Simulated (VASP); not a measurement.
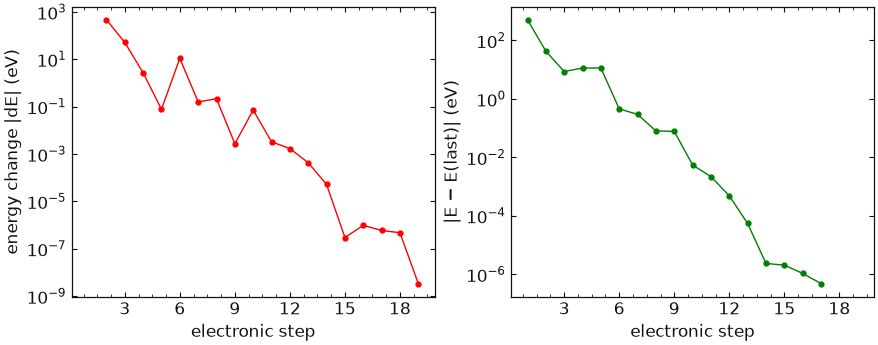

The plot shows the electronic steps of a calculation: energy change |dE|, distance of the free energy from its last value. Energy differences below 3 × 10⁻⁸ eV aren't drawn.

BaTiO₃ (5 atoms in the cell), run with VASP.

INCAR
```
SIGMA = 0.020000
EDIFF = 1.00e-07
GGA = PE
PREC = Accurate
IBRION = -1
ISIF = 2
ISMEAR = -1
NBANDS = 28
NSW = 0
LASPH = .TRUE.
LCHARG = .FALSE.
LWAVE = .FALSE.
LREAL = .FALSE.
MAXMIX = 40
ENCUT = 600
NELM = 76
```

KPOINTS
```
KPOINTS created by Atomic Simulation Environment
0
Gamma
6 6 6
0 0 0
```

POSCAR
```
Ba Ti O
 1.0000000000000000
     4.1139194159999999    0.0000000000000000    0.0000000000000000
     0.0000000000000000    4.1139194159999999    0.0000000000000000
     0.0000000000000000    0.0000000000000000    4.1139194159999999
 Ba  Ti  O
   1   1   3
Cartesian
  0.0000000000000000  0.0000000000000000  0.0000000000000000
  2.0569597080000004  2.0569597080000004  2.0569597080000004
  2.0569597080000004  2.0569597080000004  0.0000000000000000
  2.0569597080000004  0.0000000000000000  2.0569597080000004
  0.0000000000000000  2.0569597080000004  2.0569597080000004
```

**Did the calculation converge?**

The run converged; it took 19 steps. The energy change falls unevenly and jumps up by a factor of two or more 3 times on the way down, most sharply at step 6 (by a factor of about 100). The jump at step 6 comes where the charge density, held fixed for the first 5 steps, starts to be updated.

**What is the energy change at the start and at the end?**

It starts near 500 and ends near 3 × 10⁻⁹ eV.

Time and hardware: the VASP run behind this (5 atoms in its input) took 50 s on one MPI rank of Intel Xeon Platinum 8488C. The command was `mpirun -np 1 vasp_std`. The host was shared with other jobs.
